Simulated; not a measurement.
## Eu3Ti4O12: single-point calculation (part 1 of 2)

Eu3Ti4O12 (defect cell, 19 atoms in the cell), computed with DFT, PBE, plane waves, PAW, Ueff = 6 eV on Eu f; Ueff = 7 eV on Ti d.

The run did not end well. Figures and captions count atoms from 1; the log counts them from 0 in places.

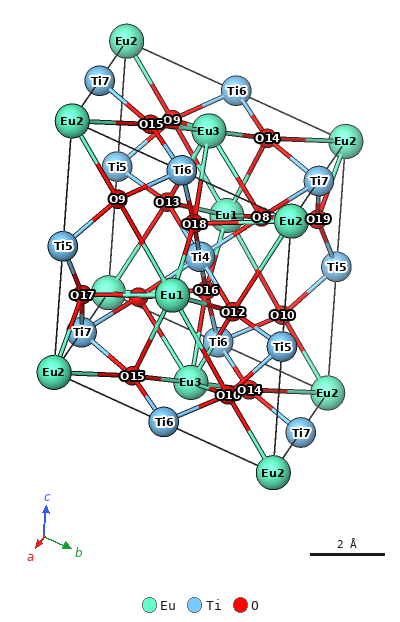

Fig. 1: The structure as given in the input (ball-and-stick view of the cell of the calculation, seen slightly off an axis; atoms are numbered from 1 in the order of the input). An atom can appear more than once, as a periodic image.

**The input**
```yaml
crystal:
  lattice:
    - [-3.9581477146, 3.9581477146, 3.9581477146]
    - [3.9581477146, -3.9581477146, 3.9581477146]
    - [3.9581477146, 3.9581477146, -3.9581477146]
  atoms:
    - { symbol: Eu, position: [0.0081538655, 0.5008817168, 0.5087337867], spin: 7.53 }
    - { symbol: Eu, position: [-0.0012413608, 0.0009142064, -0.0007196916], spin: 7.53 }
    - { symbol: Eu, position: [0.50002679, 0.5008421216, 0.0007656895], spin: 7.53 }
    - { symbol: Ti, position: [0.5017804408, 0.5009953437, 0.5007656071] }
    - { symbol: Ti, position: [0.0002022806, -0.0007187564, 0.5005965012] }
    - { symbol: Ti, position: [0.0001604115, 0.5009428913, 0.0023208991] }
    - { symbol: Ti, position: [0.501896981, 0.0025581093, 0.0022395538] }
    - { symbol: O, position: [0.5539607324, 0.771467086, 0.7838786543] }
    - { symbol: O, position: [0.0132871401, 0.2305621899, 0.7840267778] }
    - { symbol: O, position: [-0.0157128178, 0.7724340552, 0.2131850393] }
    - { symbol: O, position: [0.4413510689, 0.2296865383, 0.2130555488] }
    - { symbol: O, position: [0.7256374576, 0.7127953111, 0.4378374479] }
    - { symbol: O, position: [0.2717107861, 0.2901122409, 0.5612688532] }
    - { symbol: O, position: [0.2716409736, 0.7117882345, -0.0171512144] }
    - { symbol: O, position: [0.7255743485, 0.2892398789, 0.0141998422] }
    - { symbol: O, position: [0.2085264594, 0.4757840832, 0.263876815] }
    - { symbol: O, position: [0.7886767763, 0.0558551103, 0.2638241517] }
    - { symbol: O, position: [0.7887717537, 0.5263451058, 0.7342746601] }
    - { symbol: O, position: [0.2084743343, -0.0540213651, 0.7341391962] }
  host:
    lattice:
      - [3.9581477146, 0.0, 0.0]
      - [0.0, 3.9581477146, 0.0]
      - [0.0, 0.0, 3.9581477146]
    atoms:
      - { symbol: Eu, position: [0.0, 0.0, 0.0] }
      - { symbol: Ti, position: [0.5, 0.5, 0.5] }
      - { symbol: O, position: [0.0, 0.5, 0.5] }
      - { symbol: O, position: [0.5, 0.5, 0.0] }
      - { symbol: O, position: [0.5, 0.0, 0.5] }
basis:
  ecutwfc: "36.7 Ry"
  xc_grid: 2
kpoints:
  mp_grid: { grid: [3, 3, 3], shift: [0.0, 0.0, 0.0] }
hamiltonian:
  xc: pbe
  hubbard:
    sites:
      - { species: Eu, l: f, u_eff: 6.0 }
      - { species: Ti, l: d, u_eff: 7.0 }
scf:
  occupations: { method: gaussian, width: 0.02 }
  lower_state_search: "off"
  algorithm: density_mixing
output:
  forces: true
  eigenvalues: true
magnetization:
  spin_polarized: true
```

Hardware: 8 threads of Arm Neoverse V2, 24 GiB of memory available, shared host.

Run as:
```bash
dft run input.yaml --threads 8 --pin off --max-ram 14336MiB --backend cpu --events-out ev --progress --plain --runs-dir out
```

**Log**
```
Eu: projections on atomic orbitals take those of the free atom [Kr 4d10] 4f7 5s2 5p6 5d0 6s2, of charge +0.00 (hamiltonian.pseudopotentials.projection_atoms); the dataset's partial waves leave at most 1.0e-3 of an orbital's norm unspanned inside its sphere
Ti: projections on atomic orbitals take those of the free atom [Ne] 3s2 3p6 3d2 4s2, of charge +0.00 (hamiltonian.pseudopotentials.projection_atoms); the dataset's partial waves leave at most 4.1e-7 of an orbital's norm unspanned inside its sphere
O: projections on atomic orbitals take those of the free atom [He] 2s2 2p4, of charge +0.00 (hamiltonian.pseudopotentials.projection_atoms); the dataset's partial waves leave at most 1.9e-8 of an orbital's norm unspanned inside its sphere
Engine: dft, aarch64-unknown-linux-gnu
Pseudopotentials: kind: paw
Pseudopotential: Eu, paw, valence charge 17, recommended cutoff 420 eV (normal), Eu.paw
Pseudopotential: Ti, paw, valence charge 12, recommended cutoff 420 eV (normal), Ti.paw
Pseudopotential: O, paw, valence charge 6, recommended cutoff 420 eV (normal), O.paw
Functional definition: PBE
  parameter kappa = 0.804
  parameter beta = 0.06672455060314922
  exchange = pbe_x(kappa = kappa, mu = beta*pi^2/3)
  correlation = pbe_c(beta = beta)
Crystal: 19 atoms, lattice volume = 248.048 Å³
Basis set: ecut = 499.3289376138798 eV, 6363 PW (Γ), exchange–correlation on 100×100×100 points (8 copies of the dense FFT grid, shifted against one another)
Bands: 117, of which v1, the nominal top of the filled ones, is band 86 counted from 1 (85 counted from 0)
Symmetry: 1 space group operations
Space group: P1 (ITA 1), of the structure as read, at distance tolerance 6.3e-5 Å
Magnetic group: BNS 1.1 (UNI 1), of the structure as read, at distance tolerance 6.3e-5 Å
k-points: 14 of 27 (time reversal used)
Non-local potential: Eu, projectors of the file, l = 0: 3, l = 1: 2, l = 2: 2, l = 3: 3
Non-local potential: Ti, projectors of the file, l = 0: 3, l = 1: 2, l = 2: 3, l = 3: 1
Non-local potential: O, projectors of the file, l = 0: 2, l = 1: 2, l = 2: 1
PAW form: soft (Blöchl's): semilocal exchange-correlation on the pseudo side does not see the compensation charge
PAW one-centre angular grid: Eu, 590 points (default); XC on 64 Gauss nodes
PAW one-centre angular grid: Ti, 590 points (default); XC on 64 Gauss nodes
PAW one-centre angular grid: O, 110 points (default); XC on 64 Gauss nodes
Initial density: superposition of atomic densities (chi_scale 0.1, normalization cell, long waves kept (reshape's long-wave potential 0.05 eV rms))
Starting moments: Σ|m| = 22.59 μB on 3 of 19 sites
Initial wavefunctions: pseudopotential atomic-orbital guess
Functional: x = pbe(κ = 0.804, μ = 0.2195149727645171), c = pbe(β = 0.06672455060314922)
SCF iter   1: F=—  HF=-43105.257815 eV  |F-HF|=—  |Δ(HF+E_count)|=         —  Δρ=1.71e-1 (↑1.67e-1 ↓1.71e-1)  dr2=3.13e1  dr2_m=5.88e1  M=19.000 μB ∫|m|=20.259 μB  β_m=1.00  ethr=3.10e-3  ⟨swp⟩=5.5  Hψ=12135  notcnv=0  defer=20
preconditioner: auto → Kerker (q_TF=auto, 2.564 Å⁻¹)  [metal: Δε(μ)=0.003 eV  Ē_g=12.566 eV  σ=0.020 eV  W_gap=0.09  n_scr=78 (ndim 8)  ℏωp=27.2 eV  f_vac=0.042  D(μ)=32.19/eV (n_scr^D=458)]
spin=Collinear: Kerker preconditioning applied to the charge; magnetization (m = ρ↑ − ρ↓) channel mixes plain (no charge-response kernel on spin).
SCF iter   2: F=—  HF=-43088.820199 eV  |F-HF|=—  |Δ(HF+E_count)|=    1.64e1  Δρ=1.03e-1 (↑1.03e-1 ↓3.15e-2)  dr2=3.31e1  dr2_m=6.86e0  M=19.000 μB ∫|m|=20.015 μB  β_m=0.30  ethr=3.10e-3  ⟨swp⟩=3.4  Hψ=7595  notcnv=0  defer=431
preconditioner: auto → Resta (q_TF=auto, 2.564 Å⁻¹)  ε∞=6.3  [insulator: Δε(μ)=0.132 eV  Ē_g=11.849 eV  σ=0.020 eV  W_gap=1.00  n_scr=78 (ndim 8)  ℏωp=27.2 eV  f_vac=0.045  D(μ)=0.00/eV (n_scr^D=0)  ε∞_Penn≈6.3]
spin=Collinear: Resta preconditioning applied to the charge; magnetization (m = ρ↑ − ρ↓) channel mixes plain (no charge-response kernel on spin).
SCF iter   3: F=—  HF=-43101.257124 eV  |F-HF|=—  |Δ(HF+E_count)|=    1.24e1  Δρ=6.89e-2 (↑6.89e-2 ↓2.07e-2)  dr2=1.60e1  dr2_m=2.52e0  M=19.000 μB ∫|m|=19.964 μB  β_m=0.30  ethr=3.10e-3  ⟨swp⟩=4.4  Hψ=9185  notcnv=0  defer=465
SCF iter   4: F=—  HF=-43107.320343 eV  |F-HF|=—  |Δ(HF+E_count)|=    6.06e0  Δρ=5.64e-2 (↑5.64e-2 ↓1.66e-2)  dr2=1.17e1  dr2_m=1.53e0  M=19.000 μB ∫|m|=19.845 μB  β_m=0.30  ethr=3.10e-3  ⟨swp⟩=3.6  Hψ=7856  notcnv=0  defer=466
SCF iter   5: F=—  HF=-43109.725951 eV  |F-HF|=—  |Δ(HF+E_count)|=    2.41e0  Δρ=1.09e-1 (↑1.09e-1 ↓7.20e-3)  dr2=3.25e1  dr2_m=6.66e0  M=19.000 μB ∫|m|=19.993 μB  β_m=0.30  ethr=3.10e-3  ⟨swp⟩=3.8  Hψ=8124  notcnv=0  defer=506
SCF iter   6: F=—  HF=-43109.023545 eV  |F-HF|=—  |Δ(HF+E_count)|=   7.02e-1  Δρ=4.46e-2 (↑4.46e-2 ↓9.87e-3)  dr2=5.54e0  dr2_m=1.18e0  M=19.000 μB ∫|m|=21.174 μB  β_m=1.00  ethr=3.10e-3  ⟨swp⟩=4.6  Hψ=7916  notcnv=0  defer=492
SCF iter   7: F=—  HF=-43109.538815 eV  |F-HF|=—  |Δ(HF+E_count)|=   5.15e-1  Δρ=4.19e-2 (↑4.19e-2 ↓9.44e-3)  dr2=5.91e0  dr2_m=8.32e-1  M=19.000 μB ∫|m|=21.488 μB  β_m=1.00  ethr=3.10e-3  ⟨swp⟩=2.5  Hψ=3549  notcnv=0  defer=479
SCF iter   8: F=—  HF=-43110.198486 eV  |F-HF|=—  |Δ(HF+E_count)|=   6.60e-1  Δρ=4.74e-2 (↑4.74e-2 ↓1.02e-2)  dr2=7.91e0  dr2_m=1.00e0  M=19.000 μB ∫|m|=21.386 μB  β_m=0.30  ethr=3.10e-3  ⟨swp⟩=1.8  Hψ=2884  notcnv=0  defer=479
SCF iter   9: F=—  HF=-43110.512158 eV  |F-HF|=—  |Δ(HF+E_count)|=   3.14e-1  Δρ=4.53e-2 (↑4.53e-2 ↓1.08e-2)  dr2=7.06e0  dr2_m=9.49e-1  M=19.000 μB ∫|m|=21.614 μB  β_m=0.30  ethr=3.10e-3  ⟨swp⟩=2.7  Hψ=3447  notcnv=0  defer=488
SCF iter  10: F=—  HF=-43112.442568 eV  |F-HF|=—  |Δ(HF+E_count)|=    1.93e0  Δρ=5.47e-2 (↑5.47e-2 ↓1.78e-2)  dr2=1.13e1  dr2_m=1.09e0  M=19.000 μB ∫|m|=21.272 μB  β_m=0.30  ethr=3.10e-3  ⟨swp⟩=4.6  Hψ=6331  notcnv=0  defer=473
SCF iter  11: F=—  HF=-43112.576909 eV  |F-HF|=—  |Δ(HF+E_count)|=   1.34e-1  Δρ=5.35e-2 (↑5.35e-2 ↓1.87e-2)  dr2=1.10e1  dr2_m=1.06e0  M=19.000 μB ∫|m|=21.305 μB  β_m=0.30  ethr=3.10e-3  ⟨swp⟩=1.7  Hψ=3692  notcnv=0  defer=461
SCF iter  12: F=—  HF=-43112.212180 eV  |F-HF|=—  |Δ(HF+E_count)|=   3.65e-1  Δρ=4.88e-2 (↑4.88e-2 ↓1.92e-2)  dr2=9.55e0  dr2_m=8.86e-1  M=19.000 μB ∫|m|=21.297 μB  β_m=0.30  ethr=3.10e-3  ⟨swp⟩=2.5  Hψ=4038  notcnv=0  defer=466
SCF iter  13: F=—  HF=-43112.099297 eV  |F-HF|=—  |Δ(HF+E_count)|=   1.13e-1  Δρ=4.75e-2 (↑4.75e-2 ↓1.90e-2)  dr2=9.04e0  dr2_m=8.81e-1  M=19.000 μB ∫|m|=21.341 μB  β_m=0.30  ethr=3.10e-3  ⟨swp⟩=1.9  Hψ=3191  notcnv=0  defer=464
SCF iter  14: F=—  HF=-43112.748271 eV  |F-HF|=—  |Δ(HF+E_count)|=   6.49e-1  Δρ=5.14e-2 (↑5.14e-2 ↓2.05e-2)  dr2=1.03e1  dr2_m=1.04e0  M=19.000 μB ∫|m|=21.391 μB  β_m=1.00  ethr=3.10e-3  ⟨swp⟩=2.2  Hψ=3226  notcnv=0  defer=461
SCF iter  15: F=—  HF=-43109.588688 eV  |F-HF|=—  |Δ(HF+E_count)|=    3.16e0  Δρ=3.67e-2 (↑3.67e-2 ↓9.18e-3)  dr2=4.33e0  dr2_m=7.54e-1  M=19.000 μB ∫|m|=20.063 μB  β_m=0.30  ethr=3.10e-3  ⟨swp⟩=6.3  Hψ=9664  notcnv=0  defer=475
SCF iter  16: F=—  HF=-43109.740632 eV  |F-HF|=—  |Δ(HF+E_count)|=   1.52e-1  Δρ=4.41e-2 (↑4.41e-2 ↓7.71e-3)  dr2=5.60e0  dr2_m=1.13e0  M=19.000 μB ∫|m|=20.123 μB  β_m=0.30  ethr=2.53e-3  ⟨swp⟩=4.5  Hψ=6650  notcnv=0  defer=466
SCF iter  17: F=—  HF=-43110.061414 eV  |F-HF|=—  |Δ(HF+E_count)|=   3.21e-1  Δρ=3.82e-2 (↑3.82e-2 ↓6.77e-3)  dr2=4.77e0  dr2_m=7.64e-1  M=19.000 μB ∫|m|=19.998 μB  β_m=0.30  ethr=2.53e-3  ⟨swp⟩=4.0  Hψ=5530  notcnv=0  defer=467
SCF iter  18: F=—  HF=-43110.028852 eV  |F-HF|=—  |Δ(HF+E_count)|=   3.26e-2  Δρ=2.89e-2 (↑2.89e-2 ↓6.05e-3)  dr2=3.12e0  dr2_m=4.10e-1  M=19.000 μB ∫|m|=19.977 μB  β_m=0.30  ethr=2.53e-3  ⟨swp⟩=2.9  Hψ=4475  notcnv=0  defer=463
SCF iter  19: F=—  HF=-43109.851280 eV  |F-HF|=—  |Δ(HF+E_count)|=   1.78e-1  Δρ=2.99e-2 (↑2.99e-2 ↓5.03e-3)  dr2=2.07e0  dr2_m=6.05e-1  M=19.000 μB ∫|m|=20.174 μB  β_m=0.30  ethr=1.83e-3  ⟨swp⟩=2.5  Hψ=4346  notcnv=0  defer=464
SCF iter  20: F=—  HF=-43110.332667 eV  |F-HF|=—  |Δ(HF+E_count)|=   4.81e-1  Δρ=3.36e-2 (↑3.36e-2 ↓5.73e-3)  dr2=3.59e0  dr2_m=6.11e-1  M=19.000 μB ∫|m|=19.924 μB  β_m=0.30  ethr=1.21e-3  ⟨swp⟩=5.2  Hψ=6889  notcnv=0  defer=440
SCF iter  21: F=—  HF=-43111.601793 eV  |F-HF|=—  |Δ(HF+E_count)|=    1.27e0  Δρ=6.25e-2 (↑6.25e-2 ↓8.34e-3)  dr2=1.25e1  dr2_m=2.05e0  M=19.000 μB ∫|m|=19.780 μB  β_m=0.30  ethr=1.21e-3  ⟨swp⟩=2.7  Hψ=3671  notcnv=0  defer=440
SCF iter  22: F=—  HF=-43113.635421 eV  |F-HF|=—  |Δ(HF+E_count)|=    2.03e0  Δρ=6.35e-2 (↑6.35e-2 ↓1.14e-2)  dr2=1.47e1  dr2_m=1.83e0  M=19.000 μB ∫|m|=19.626 μB  β_m=0.30  ethr=1.21e-3  ⟨swp⟩=5.4  Hψ=6137  notcnv=0  defer=448
SCF iter  23: F=—  HF=-43116.478597 eV  |F-HF|=—  |Δ(HF+E_count)|=    2.84e0  Δρ=1.21e-1 (↑1.21e-1 ↓1.70e-2)  dr2=5.24e1  dr2_m=6.85e0  M=19.000 μB ∫|m|=19.632 μB  β_m=0.30  ethr=1.21e-3  ⟨swp⟩=4.4  Hψ=7738  notcnv=0  defer=446
SCF iter  24: F=—  HF=-43114.468603 eV  |F-HF|=—  |Δ(HF+E_count)|=    2.01e0  Δρ=9.74e-2 (↑9.74e-2 ↓2.39e-2)  dr2=3.97e1  dr2_m=3.73e0  M=19.000 μB ∫|m|=19.568 μB  β_m=0.30  ethr=1.21e-3  ⟨swp⟩=4.7  Hψ=8494  notcnv=0  defer=420
SCF iter  25: F=—  HF=-43119.327289 eV  |F-HF|=—  |Δ(HF+E_count)|=    4.86e0  Δρ=1.02e-1 (↑1.02e-1 ↓3.45e-2)  dr2=5.02e1  dr2_m=3.44e0  M=19.000 μB ∫|m|=19.482 μB  β_m=0.30  ethr=1.21e-3  ⟨swp⟩=4.1  Hψ=6570  notcnv=0  defer=425
Mixer restart at iter 25: flushing history
spin-set hold released at iteration 25 (site moments' squared step at or under half its running peak, from the soft ceiling on): the magnetisation degrees of freedom join the quasi-Newton model from the next iteration; the mixer history was flushed
SCF iter  26: F=—  HF=-43109.801236 eV  |F-HF|=—  |Δ(HF+E_count)|=    9.53e0  Δρ=4.83e-2 (↑4.83e-2 ↓2.40e-2)  dr2=4.69e0  dr2_m=2.40e0  M=19.000 μB ∫|m|=20.144 μB  β_m=0.28  ethr=1.21e-3  ⟨swp⟩=5.6  Hψ=9530  notcnv=0  defer=478
SCF iter  27: F=—  HF=-43109.605698 eV  |F-HF|=—  |Δ(HF+E_count)|=   1.96e-1  Δρ=2.53e-2 (↑2.53e-2 ↓1.93e-2)  dr2=2.13e0  dr2_m=8.43e-1  M=19.000 μB ∫|m|=20.207 μB  β_m=0.31  ethr=1.21e-3  ⟨swp⟩=3.9  Hψ=6576  notcnv=0  defer=476
SCF iter  28: F=—  HF=-43110.077841 eV  |F-HF|=—  |Δ(HF+E_count)|=   4.72e-1  Δρ=2.30e-2 (↑2.30e-2 ↓1.18e-2)  dr2=2.13e0  dr2_m=4.03e-1  M=19.000 μB ∫|m|=19.840 μB  β_m=0.46  ethr=1.21e-3  ⟨swp⟩=4.6  Hψ=5846  notcnv=0  defer=464
SCF iter  29: F=—  HF=-43110.596845 eV  |F-HF|=—  |Δ(HF+E_count)|=   5.19e-1  Δρ=9.06e-2 (↑9.06e-2 ↓2.40e-3)  dr2=2.28e1  dr2_m=4.71e0  M=19.000 μB ∫|m|=19.805 μB  β_m=0.35  ethr=1.21e-3  ⟨swp⟩=4.6  Hψ=6808  notcnv=0  defer=464  recentre
SCF iter  30: F=—  HF=-43110.050557 eV  |F-HF|=—  |Δ(HF+E_count)|=   5.46e-1  Δρ=3.57e-3 (↑3.57e-3 ↓3.50e-3)  dr2=1.80e-1  dr2_m=6.39e-3  M=19.000 μB ∫|m|=19.909 μB  β_m=0.38  ethr=1.21e-3  ⟨swp⟩=4.1  Hψ=5577  notcnv=0  defer=406
SCF iter  31: F=—  HF=-43110.228998 eV  |F-HF|=—  |Δ(HF+E_count)|=   1.78e-1  Δρ=6.04e-2 (↑6.04e-2 ↓1.23e-3)  dr2=1.03e1  dr2_m=2.08e0  M=19.000 μB ∫|m|=19.834 μB  β_m=0.38  ethr=1.05e-4  ⟨swp⟩=4.3  Hψ=6182  notcnv=0  defer=453
SCF iter  32: F=—  HF=-43110.380402 eV  |F-HF|=—  |Δ(HF+E_count)|=   1.51e-1  Δρ=7.21e-2 (↑7.21e-2 ↓1.15e-3)  dr2=1.47e1  dr2_m=2.97e0  M=19.000 μB ∫|m|=19.875 μB  β_m=0.12  ethr=1.05e-4  ⟨swp⟩=3.3  Hψ=4129  notcnv=0  defer=455
SCF iter  33: F=—  HF=-43111.054937 eV  |F-HF|=—  |Δ(HF+E_count)|=   6.75e-1  Δρ=6.80e-2 (↑6.80e-2 ↓1.06e-3)  dr2=1.38e1  dr2_m=2.58e0  M=19.000 μB ∫|m|=19.755 μB  β_m=0.38  ethr=1.05e-4  ⟨swp⟩=6.4  Hψ=8594  notcnv=0  defer=463
SCF iter  34: F=—  HF=-43110.939020 eV  |F-HF|=—  |Δ(HF+E_count)|=   1.16e-1  Δρ=6.35e-2 (↑6.35e-2 ↓5.48e-4)  dr2=1.19e1  dr2_m=2.28e0  M=19.000 μB ∫|m|=19.782 μB  β_m=0.69  ethr=1.05e-4  ⟨swp⟩=5.6  Hψ=7215  notcnv=0  defer=474
SCF iter  35: F=—  HF=-43110.527186 eV  |F-HF|=—  |Δ(HF+E_count)|=   4.12e-1  Δρ=3.45e-2 (↑3.45e-2 ↓8.82e-4)  dr2=3.64e0  dr2_m=6.73e-1  M=19.000 μB ∫|m|=19.743 μB  β_m=0.65  ethr=1.05e-4  ⟨swp⟩=7.4  Hψ=8582  notcnv=0  defer=511
SCF iter  36: F=—  HF=-43110.472272 eV  |F-HF|=—  |Δ(HF+E_count)|=   5.49e-2  Δρ=5.30e-2 (↑5.30e-2 ↓5.77e-4)  dr2=8.28e0  dr2_m=1.59e0  M=19.000 μB ∫|m|=19.724 μB  β_m=0.82  ethr=1.05e-4  ⟨swp⟩=3.9  Hψ=3961  notcnv=0  defer=503  recentre
SCF iter  37: F=—  HF=-43110.374477 eV  |F-HF|=—  |Δ(HF+E_count)|=   9.78e-2  Δρ=5.22e-2 (↑5.22e-2 ↓4.86e-4)  dr2=8.05e0  dr2_m=1.55e0  M=19.000 μB ∫|m|=19.744 μB  β_m=0.37  ethr=1.05e-4  ⟨swp⟩=4.1  Hψ=3507  notcnv=0  defer=501
SCF iter  38: F=—  HF=-43110.369062 eV  |F-HF|=—  |Δ(HF+E_count)|=   5.41e-3  Δρ=5.05e-2 (↑5.05e-2 ↓1.07e-3)  dr2=7.60e0  dr2_m=1.44e0  M=19.000 μB ∫|m|=19.742 μB  β_m=0.11  ethr=1.05e-4  ⟨swp⟩=5.2  Hψ=6166  notcnv=0  defer=500
SCF iter  39: F=—  HF=-43110.511399 eV  |F-HF|=—  |Δ(HF+E_count)|=   1.42e-1  Δρ=4.55e-2 (↑4.55e-2 ↓2.38e-3)  dr2=6.38e0  dr2_m=1.14e0  M=19.000 μB ∫|m|=19.751 μB  β_m=0.29  ethr=1.05e-4  ⟨swp⟩=6.3  Hψ=7206  notcnv=0  defer=480
SCF iter  40: F=—  HF=-43110.164915 eV  |F-HF|=—  |Δ(HF+E_count)|=   3.46e-1  Δρ=3.56e-2 (↑3.56e-2 ↓2.34e-3)  dr2=4.24e0  dr2_m=6.66e-1  M=19.000 μB ∫|m|=19.667 μB  β_m=0.49  ethr=1.05e-4  ⟨swp⟩=6.0  Hψ=8831  notcnv=0  defer=502
SCF iter  41: F=—  HF=-43110.413002 eV  |F-HF|=—  |Δ(HF+E_count)|=   2.48e-1  Δρ=7.02e-2 (↑7.02e-2 ↓1.66e-3)  dr2=1.31e1  dr2_m=2.82e0  M=19.000 μB ∫|m|=19.730 μB  β_m=0.20  ethr=1.05e-4  ⟨swp⟩=6.9  Hψ=9707  notcnv=0  defer=509  recentre
```

Run time: the run behind this (19 atoms in its input) was stopped at its time limit after 2.2 min of wall time on 8 threads of Arm Neoverse V2. The machine was shared, so the time is rough. The program was a development build.
